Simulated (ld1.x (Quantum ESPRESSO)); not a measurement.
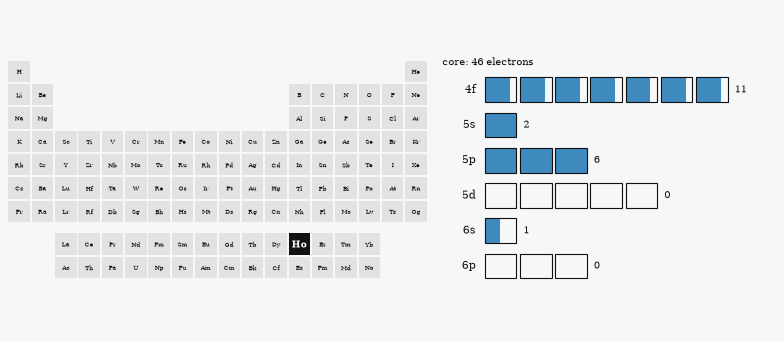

*Left, the place of holmium in the periodic table; right, the valence shells of the reference configuration: a box for each of the 2l + 1 orbitals, shaded by the share of the shell that is filled, with the electron count at the right.*

Pseudopotential generation, with input and output: Ho

- system: holmium (Ho, Z = 67), core [Kr] 4d10, reference valence 4f11 5s2 5p6 5d0 6s1 6p0 (an ion of charge +1), valence charge 21.
- method: PAW potential, PBEsol, scalar-relativistic, made with ld1.x (Quantum ESPRESSO) 7.5

## Summary

- outcome: generated, but the overlap operator is not positive, so unusable
- configuration tests: test run stopped at test 3 of 7 (negative rho)
- lowest eigenvalue of the overlap operator S in a Bessel basis (separate test): -0.99 (p channel); it is negative, so in a basis up to 400 Ry S is not positive definite
- largest excitation error among the tests solved: -15 meV (all-electron minus pseudo) for 4f11 5s2 5p6 5d0 6s0 6p0
- range over which the phases arctan(r u′/u) at the test radius agree within 0.05 rad (a looser test near the poles than one of phase shifts): s: up to about 2.3 Ry; d: up to about 1.6 Ry; f: over the whole range computed; p: not judged
- hardware: 1 CPU thread, shared host
- wall time: 4.4 s

## Remarks

The s and p channels couldn't be tested for ghost states or cutoffs, since the overlap operator isn't positive definite there.

## The input
```
 &input
   title='Ho', zed=67., rel=1, dft='PBESOL', iswitch=3,
   config='[Xe] 4f11 5d0 6s1 6p0',
   nld=4, rlderiv=3.20, eminld=-6.0, emaxld=5.0, deld=0.02
 /
 &inputp
   pseudotype=3, lpaw=.true., tm=.true., lloc=-1, rcloc=1.05,
   nlcc=.true., new_core_ps=.true.,
   which_augfun='BESSEL', rmatch_augfun=0.80,
   file_pseudopw='Ho.UPF', file_wfcaegen='ae.wfc', file_wfcncgen='nc.wfc', file_beta='beta', file_chi='chi', file_wfcusgen='us.wfc'
 /
8
5S  1  0   2.00   0.00  1.70  2.30  0.0
6S  2  0   1.00   0.00  1.70  2.30  0.0
5P  2  1   6.00   0.00  2.25  2.75  0.0
6P  3  1   0.00   0.00  2.25  2.75  0.0
5D  3  2   0.00   0.00  2.35  2.95  0.0
5D  3  2   0.00  -0.15  2.35  2.95  0.0
4F  4  3  11.00   0.00  0.70  0.85  0.0
4F  4  3   0.00   2.15  0.70  0.85  0.0
 &test
   configts(1)='4f11 5s2 5p6 5d0 6s1 6p0'
 /
```

## Input of the test run
```
 &input
   title='Ho', zed=67., rel=1, dft='PBESOL', iswitch=2,
   config='[Xe] 4f11 5d0 6s1 6p0'
 /
 &test
   file_pseudo='Ho.UPF', nconf=8,
   configts(1)='4f11 5s2 5p6 5d0 6s1 6p0',
   configts(2)='4f11 5s2 5p6 5d0 6s2 6p0',
   configts(3)='4f11 5s2 5p6 5d0 6s0 6p0',
   configts(4)='4f10 5s2 5p6 5d0 6s0 6p0',
   configts(5)='4f10 5s2 5p6 5d0 6s2 6p0',
   configts(6)='4f11 5s2 5p6 5d0.5 6s1.5 6p0',
   configts(7)='4f11 5s2 5p5 5d0 6s2 6p0',
   configts(8)='4f11 5s2 5p6 5d1 6s1 6p0'
 /
```

Run as:
```bash
ld1.x < Ho.in > Ho.out
```

## Log
```
     Program LD1 v.7.5
     --------------------------- All-electron run ----------------------------

     Ho
     scalar relativistic calculation

     atomic number is 67.00
     dft =PBESOL   lsd =0 sic =0 latt =0  beta=0.20 tr2=1.0E-14
     Exchange-correlation= PBESOL
                           (   1   4  10   8   0   0   0)
     mesh =1265 r(mesh) =  99.01857 a.u. xmin = -7.00 dx = 0.01250
     1 Ry =  13.60569312 eV, c = 137.03599908

     n l     nl                  e(Ry)          e(Ha)          e(eV)
     1 0     1S 1( 2.00)     -4078.0883     -2039.0441    -55485.2176
     2 0     2S 1( 2.00)      -682.5429      -341.2714     -9286.4687
     2 1     2P 1( 6.00)      -604.7659      -302.3830     -8228.2595
     3 0     3S 1( 2.00)      -152.7941       -76.3971     -2078.8700
     3 1     3P 1( 6.00)      -129.0317       -64.5158     -1755.5657
     4 0     4S 1( 2.00)       -30.5427       -15.2714      -415.5547
     4 1     4P 1( 6.00)       -22.7233       -11.3617      -309.1664
     3 2     3D 1(10.00)       -98.8808       -49.4404     -1345.3413
     5 0     5S 1( 2.00)        -4.1902        -2.0951       -57.0101
     5 1     5P 1( 6.00)        -2.3867        -1.1934       -32.4729
     4 2     4D 1(10.00)       -12.1666        -6.0833      -165.5349
     4 3     4F 1(11.00)        -0.7133        -0.3567        -9.7056
     5 2     5D 1( 0.00)        -0.4984        -0.2492        -6.7806
     6 0     6S 1( 1.00)        -0.6571        -0.3285        -8.9397
     6 1     6P 1( 0.00)        -0.3978        -0.1989        -5.4125

     final scf error:  6.5E-15 reached in  28 iterations

     Etot =  -25224.033918 Ry,  -12612.016959 Ha, -343190.464806 eV

     Ekin =   27280.574076 Ry,   13640.287038 Ha,  371171.119104 eV
     Encl =  -61796.280052 Ry,  -30898.140026 Ha, -840781.222528 eV
     Eh   =    9823.659371 Ry,    4911.829685 Ha,  133657.694740 eV
     Exc  =    -531.987313 Ry,    -265.993656 Ha,   -7238.056123 eV

     normalization and overlap integrals

     s(1S/1S) =  1.000000  <r> =   0.0207  <r2> =    0.0006  r(max) =   0.0132
     s(2S/2S) =  1.000000  <r> =   0.0881  <r2> =    0.0092  r(max) =   0.0749
     s(2P/2P) =  1.000000  <r> =   0.0781  <r2> =    0.0074  r(max) =   0.0605
     s(3S/3S) =  1.000000  <r> =   0.2299  <r2> =    0.0604  r(max) =   0.2113
     s(3P/3P) =  1.000000  <r> =   0.2289  <r2> =    0.0607  r(max) =   0.2086
     s(4S/4S) =  1.000000  <r> =   0.5189  <r2> =    0.3041  r(max) =   0.4821
     s(4P/4P) =  1.000000  <r> =   0.5503  <r2> =    0.3446  r(max) =   0.5068
     s(3D/3D) =  1.000000  <r> =   0.2079  <r2> =    0.0507  r(max) =   0.1687
     s(5S/5S) =  1.000000  <r> =   1.2763  <r2> =    1.8359  r(max) =   1.1278
     s(5P/5P) =  1.000000  <r> =   1.5172  <r2> =    2.6243  r(max) =   1.2941
     s(4D/4D) =  1.000000  <r> =   0.5967  <r2> =    0.4135  r(max) =   0.5261
     s(4F/4F) =  1.000000  <r> =   0.8495  <r2> =    0.9982  r(max) =   0.5261
     s(5D/5D) =  1.000000  <r> =   2.7836  <r2> =    9.4101  r(max) =   1.9794
     s(6S/6S) =  1.000000  <r> =   3.6608  <r2> =   15.0955  r(max) =   3.1829
     s(6P/6P) =  1.000000  <r> =   4.7688  <r2> =   25.6428  r(max) =   4.1384

     ------------------------ End of All-electron run ------------------------

     --------------------- Generating PAW atomic setup --------------------

      Generating local potential from pseudized AE potential:
      Matching radius rcloc =   1.0500

      Local pseudo, rcloc= 1.046 Estimated cut-off energy=    22.53 Ry

      Computing core charge for nlcc:

       r > 0.71 : true rho core
      Core charge pseudized with two Bessel functions
      Integrated core pseudo-charge :  27.24
      Wfc-us  5S rcutus= 2.329  Estimated cut-off energy=    10.47 Ry
      Wfc-us  6S rcutus= 2.329  Estimated cut-off energy=    21.41 Ry
      Wfc-us  5P rcutus= 2.774  Estimated cut-off energy=    11.34 Ry
      Wfc-us  6P rcutus= 2.774  Estimated cut-off energy=    21.38 Ry
      Wfc-us  5D rcutus= 2.916  Estimated cut-off energy=    13.43 Ry
      Wfc-us  5D rcutus= 2.916  Estimated cut-off energy=    15.14 Ry
      Wfc-us  4F rcutus= 0.857  Estimated cut-off energy=   212.73 Ry
      Wfc-us  4F rcutus= 0.857  Estimated cut-off energy=   231.50 Ry

     Required augmentation: BESSEL   radius:    0.800000
     Suggested rho cutoff for augmentation: 238.70 Ry

     Estimated PAW energy = -820.980727 Ryd

     The PAW screened D coefficients
    11.25589    10.58633     0.00000     0.00000     0.00000     0.00000
     0.00000     0.00000
    10.58633     8.58986     0.00000     0.00000     0.00000     0.00000
     0.00000     0.00000
     0.00000     0.00000    -0.05100     2.25844     0.00000     0.00000
     0.00000     0.00000
     0.00000     0.00000     2.25844     2.85175     0.00000     0.00000
     0.00000     0.00000
     0.00000     0.00000     0.00000     0.00000     0.04500     0.04743
     0.00000     0.00000
     0.00000     0.00000     0.00000     0.00000     0.04743     0.04748
     0.00000     0.00000
     0.00000     0.00000     0.00000     0.00000     0.00000     0.00000
    -6.16393    -3.83984
     0.00000     0.00000     0.00000     0.00000     0.00000     0.00000
    -3.83984    -2.35070

     The PAW descreened D coefficients (US)
     3.44099    -9.59768     0.00000     0.00000     0.00000     0.00000
     0.00000     0.00000
    -9.59768    -8.85117     0.00000     0.00000     0.00000     0.00000
     0.00000     0.00000
     0.00000     0.00000    22.70294   -10.54463     0.00000     0.00000
     0.00000     0.00000
     0.00000     0.00000   -10.54463   -16.77853     0.00000     0.00000
     0.00000     0.00000
     0.00000     0.00000     0.00000     0.00000     6.31505     4.83260
     0.00000     0.00000
     0.00000     0.00000     0.00000     0.00000     4.83260     3.67745
     0.00000     0.00000
     0.00000     0.00000     0.00000     0.00000     0.00000     0.00000
     6.02256     4.60406
     0.00000     0.00000     0.00000     0.00000     0.00000     0.00000
     4.60406     3.71847

     ------------------- End of pseudopotential generation -------------------

     --------------------------- All-electron run ----------------------------

     Ho
     scalar relativistic calculation

     atomic number is 67.00
     dft = SLA  PW   PSX  PSC   lsd =0 sic =0 latt =0  beta=0.20 tr2=1.0E-14
     Exchange-correlation=  SLA  PW   PSX  PSC
                           (   1   4  10   8   0   0   0)
     mesh =1265 r(mesh) =  99.01857 a.u. xmin = -7.00 dx = 0.01250
     1 Ry =  13.60569312 eV, c = 137.03599908

     n l     nl                  e(Ry)          e(Ha)          e(eV)
     1 0     1S 1( 2.00)     -4078.0883     -2039.0441    -55485.2176
     2 0     2S 1( 2.00)      -682.5429      -341.2714     -9286.4687
     2 1     2P 1( 6.00)      -604.7659      -302.3830     -8228.2595
     3 0     3S 1( 2.00)      -152.7941       -76.3971     -2078.8700
     3 1     3P 1( 6.00)      -129.0317       -64.5158     -1755.5657
     4 0     4S 1( 2.00)       -30.5427       -15.2714      -415.5547
     4 1     4P 1( 6.00)       -22.7233       -11.3617      -309.1664
     3 2     3D 1(10.00)       -98.8808       -49.4404     -1345.3413
     5 0     5S 1( 2.00)        -4.1902        -2.0951       -57.0101
     5 1     5P 1( 6.00)        -2.3867        -1.1934       -32.4729
     4 2     4D 1(10.00)       -12.1666        -6.0833      -165.5349
     4 3     4F 1(11.00)        -0.7133        -0.3567        -9.7056
     5 2     5D 1( 0.00)        -0.4984        -0.2492        -6.7806
     6 0     6S 1( 1.00)        -0.6571        -0.3285        -8.9397
     6 1     6P 1( 0.00)        -0.3978        -0.1989        -5.4125

     final scf error:  6.5E-15 reached in  28 iterations

     Etot =  -25224.033918 Ry,  -12612.016959 Ha, -343190.464806 eV

     Ekin =   27280.574076 Ry,   13640.287038 Ha,  371171.119104 eV
     Encl =  -61796.280052 Ry,  -30898.140026 Ha, -840781.222528 eV
     Eh   =    9823.659371 Ry,    4911.829685 Ha,  133657.694740 eV
     Exc  =    -531.987313 Ry,    -265.993656 Ha,   -7238.056123 eV

     normalization and overlap integrals

     s(1S/1S) =  1.000000  <r> =   0.0207  <r2> =    0.0006  r(max) =   0.0132
     s(2S/2S) =  1.000000  <r> =   0.0881  <r2> =    0.0092  r(max) =   0.0749
     s(2P/2P) =  1.000000  <r> =   0.0781  <r2> =    0.0074  r(max) =   0.0605
     s(3S/3S) =  1.000000  <r> =   0.2299  <r2> =    0.0604  r(max) =   0.2113
     s(3P/3P) =  1.000000  <r> =   0.2289  <r2> =    0.0607  r(max) =   0.2086
     s(4S/4S) =  1.000000  <r> =   0.5189  <r2> =    0.3041  r(max) =   0.4821
     s(4P/4P) =  1.000000  <r> =   0.5503  <r2> =    0.3446  r(max) =   0.5068
     s(3D/3D) =  1.000000  <r> =   0.2079  <r2> =    0.0507  r(max) =   0.1687
     s(5S/5S) =  1.000000  <r> =   1.2763  <r2> =    1.8359  r(max) =   1.1278
     s(5P/5P) =  1.000000  <r> =   1.5172  <r2> =    2.6243  r(max) =   1.2941
     s(4D/4D) =  1.000000  <r> =   0.5967  <r2> =    0.4135  r(max) =   0.5261
     s(4F/4F) =  1.000000  <r> =   0.8495  <r2> =    0.9982  r(max) =   0.5261
     s(5D/5D) =  1.000000  <r> =   2.7836  <r2> =    9.4101  r(max) =   1.9794
     s(6S/6S) =  1.000000  <r> =   3.6608  <r2> =   15.0955  r(max) =   3.1829
     s(6P/6P) =  1.000000  <r> =   4.7688  <r2> =   25.6428  r(max) =   4.1384

     ------------------------ End of All-electron run ------------------------

     Computing logarithmic derivative in   3.20296
     Computing logarithmic derivative in   3.20296
     Computing the partial wave expansion
     R is outside the sphere for l=    0 j= 0.00
     R is outside the sphere for l=    0 j= 0.00
     R is outside the sphere for l=    1 j= 0.00
     R is outside the sphere for l=    1 j= 0.00
     R is outside the sphere for l=    2 j= 0.00
     R is outside the sphere for l=    2 j= 0.00
     R is outside the sphere for l=    3 j= 0.00
     R is outside the sphere for l=    3 j= 0.00

     ---------------------- Testing the pseudopotential ----------------------

     Ho
     scalar relativistic calculation

     atomic number is 67.00   valence charge is 21.00
     dft = SLA  PW   PSX  PSC   lsd =0 sic =0 latt =0  beta=0.20 tr2=1.0E-14
     mesh =1265 r(mesh) =  99.01857 xmin = -7.00 dx = 0.01250

     n l     nl             e AE (Ry)        e PS (Ry)    De AE-PS (Ry)
     4 3     4F   1(11.00)       -0.71335       -0.71335       -0.00000
     1 0     5S   1( 2.00)       -4.19017       -4.19020        0.00003
     2 1     5P   1( 6.00)       -2.38671       -2.38674        0.00002
     3 2     5D   1( 0.00)       -0.49837       -0.49838        0.00002
     2 0     6S   1( 1.00)       -0.65706       -0.65707        0.00001
     3 1     6P   1( 0.00)       -0.39781       -0.39783        0.00001

     eps = 9.2E-15  iter = 12

     Etot =  -25224.033918 Ry,  -12612.016959 Ha, -343190.464806 eV
     Etotps =  -820.980445 Ry,    -410.490223 Ha,  -11170.007998 eV

     Ekin =     636.831400 Ry,     318.415700 Ha,    8664.532598 eV
     Encl =   -1242.524587 Ry,    -621.262294 Ha,  -16905.408232 eV
     Ehrt =     316.700049 Ry,     158.350024 Ha,    4308.923677 eV
     Ecxc =    -531.987307 Ry,    -265.993653 Ha,   -7238.056042 eV
     (Ecc =    -108.934113 Ry,     -54.467056 Ha,   -1482.124111 eV)

     ---------------------- End of pseudopotential test ----------------------
```

## Output of the test run (extracts)
```
     ---------------------- Testing the pseudopotential ----------------------

     Ho
     scalar relativistic calculation

     atomic number is 67.00   valence charge is 21.00
     dft =SLA  PW   PSX  PSC   lsd =0 sic =0 latt =0  beta=0.20 tr2=1.0E-14
     mesh =1265 r(mesh) =  99.01857 xmin = -7.00 dx = 0.01250

     n l     nl             e AE (Ry)        e PS (Ry)    De AE-PS (Ry)
     4 3     4F   1(11.00)       -0.71335       -0.71335       -0.00000
     1 0     5S   1( 2.00)       -4.19017       -4.19020        0.00003
     2 1     5P   1( 6.00)       -2.38671       -2.38674        0.00002
     3 2     5D   1( 0.00)       -0.49837       -0.49838        0.00002
     2 0     6S   1( 1.00)       -0.65706       -0.65707        0.00001
     3 1     6P   1( 0.00)       -0.39781       -0.39783        0.00001

     eps = 9.3E-15  iter = 12

     Etot =  -25224.033918 Ry,  -12612.016959 Ha, -343190.464806 eV
     Etotps =  -820.980445 Ry,    -410.490223 Ha,  -11170.007999 eV

     Ekin =     636.831399 Ry,     318.415700 Ha,    8664.532590 eV
     Encl =   -1242.524587 Ry,    -621.262293 Ha,  -16905.408224 eV
     Ehrt =     316.700049 Ry,     158.350024 Ha,    4308.923676 eV
     Ecxc =    -531.987307 Ry,    -265.993653 Ha,   -7238.056041 eV
     (Ecc =    -108.934113 Ry,     -54.467056 Ha,   -1482.124111 eV)

     ---------------------- End of pseudopotential test ----------------------

     ---------------------- Testing the pseudopotential ----------------------

     Ho
     scalar relativistic calculation

     atomic number is 67.00   valence charge is 21.00
     dft =SLA  PW   PSX  PSC   lsd =0 sic =0 latt =0  beta=0.20 tr2=1.0E-14
     mesh =1265 r(mesh) =  99.01857 xmin = -7.00 dx = 0.01250

     n l     nl             e AE (Ry)        e PS (Ry)    De AE-PS (Ry)
     4 3     4F   1(11.00)       -0.23422       -0.23699        0.00277
     1 0     5S   1( 2.00)       -3.70564       -3.70538       -0.00026
     2 1     5P   1( 6.00)       -1.90334       -1.90527        0.00193
     3 2     5D   1( 0.00)       -0.07781       -0.07848        0.00067
     2 0     6S   1( 2.00)       -0.27972       -0.27906       -0.00067
     3 1     6P   1( 0.00)       -0.08283       -0.08283        0.00000

     eps = 8.7E-16  iter = 30

     Etot =  -25224.498643 Ry,  -12612.249321 Ha, -343196.787714 eV
     Etotps =  -821.444901 Ry,    -410.722450 Ha,  -11176.327234 eV
     dEtot_ae =      -0.464725 Ry
     dEtot_ps =      -0.464455 Ry,   Delta E=      -0.000270 Ry

     Ekin =     636.693863 Ry,     318.346931 Ha,    8662.661309 eV
     Encl =   -1252.343866 Ry,    -626.171933 Ha,  -17039.006329 eV
     Ehrt =     326.459675 Ry,     163.229837 Ha,    4441.710149 eV
     Ecxc =    -532.254571 Ry,    -266.127286 Ha,   -7241.692363 eV
     (Ecc =    -108.934113 Ry,     -54.467056 Ha,   -1482.124111 eV)

     ---------------------- End of pseudopotential test ----------------------

     ---------------------- Testing the pseudopotential ----------------------

     Ho
     scalar relativistic calculation

     atomic number is 67.00   valence charge is 21.00
     dft =SLA  PW   PSX  PSC   lsd =0 sic =0 latt =0  beta=0.20 tr2=1.0E-14
     mesh =1265 r(mesh) =  99.01857 xmin = -7.00 dx = 0.01250

     n l     nl             e AE (Ry)        e PS (Ry)    De AE-PS (Ry)
     4 3     4F   1(11.00)       -1.27202       -1.26816       -0.00386
     1 0     5S   1( 2.00)       -4.75600       -4.75645        0.00045
     2 1     5P   1( 6.00)       -2.94826       -2.94715       -0.00111
     3 2     5D   1( 0.00)       -0.98869       -0.98863       -0.00006
     2 0     6S   1( 0.00)       -1.06666       -1.06756        0.00090
     3 1     6P   1( 0.00)       -0.73905       -0.73905        0.00000

     eps = 4.0E-15  iter = 37

     Etot =  -25223.174249 Ry,  -12611.587125 Ha, -343178.768425 eV
     Etotps =  -820.119663 Ry,    -410.059831 Ha,  -11158.296453 eV
     dEtot_ae =       0.859668 Ry
     dEtot_ps =       0.860783 Ry,   Delta E=      -0.001115 Ry

     Ekin =     636.958172 Ry,     318.479086 Ha,    8666.257417 eV
     Encl =   -1231.150748 Ry,    -615.575374 Ha,  -16750.659259 eV
     Ehrt =     305.803312 Ry,     152.901656 Ha,    4160.666013 eV
     Ecxc =    -531.730398 Ry,    -265.865199 Ha,   -7234.560624 eV
     (Ecc =    -108.934113 Ry,     -54.467056 Ha,   -1482.124111 eV)

     ---------------------- End of pseudopotential test ----------------------
```

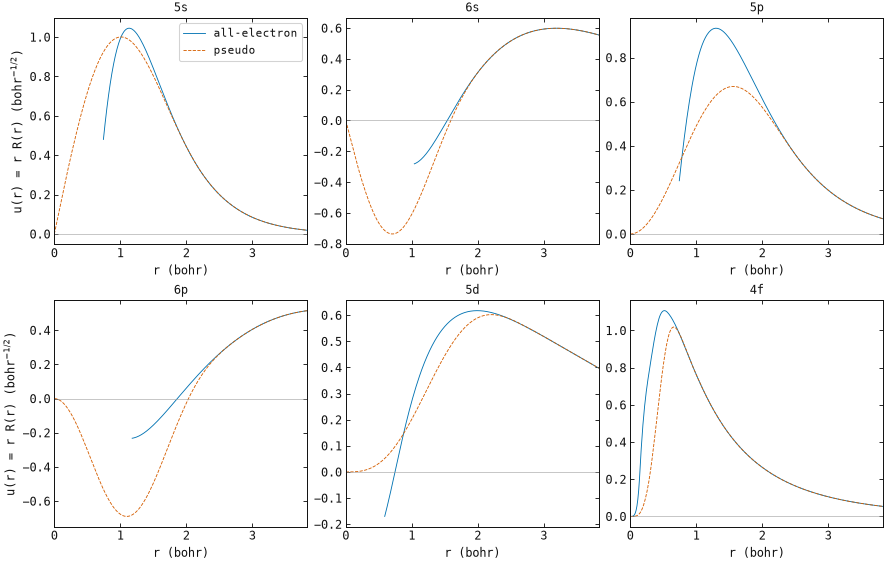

*Pseudo-waves (dashed) against the all-electron radial functions (solid). The innermost oscillations of some all-electron curves aren't drawn. Reference configuration 4f11 5s2 5p6 5d0 6s1 6p0.*

- Matching radii: 5s at 2.30 bohr; 6s at 2.30 bohr; 5p at 2.75 bohr; 6p at 2.75 bohr; 5d at 2.95 bohr; 4f at 0.85 bohr. The curves merge smoothly, so the plot gives these only roughly.
- Nodes of the pseudo-waves: 5s has no node; 6s has a node at about 1.6 bohr; 5p has no node; 6p has a node at about 2.0 bohr; 5d has no node; 4f has no node. A node in 6s and 6p is allowed, since a lower shell of the same l is also in the valence. The potential isn't sound: its overlap operator has a negative eigenvalue, -0.99. The s and p channels couldn't be tested for ghost states or cutoffs, since the overlap operator isn't positive definite there.

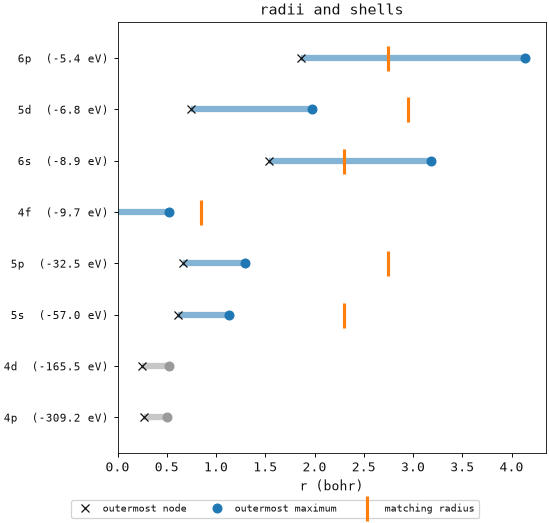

*Outer shells of the all-electron reference atom: each bar runs from the outermost node (or the nucleus) to the outermost maximum of u(r); the tick is the radius chosen for the pseudo-wave. Shells without a tick have no pseudo-wave of their own. Levels, nodes and maxima are from ld1.x, scalar-relativistic.*

- Radii against the shells: 5s: 2.30 bohr, outside the maximum; 5p: 2.75 bohr, outside the maximum; 4f: 0.85 bohr, outside the maximum; 6s: 2.30 bohr, between node and maximum; 5d: 2.95 bohr, outside the maximum; 6p: 2.75 bohr, between node and maximum.
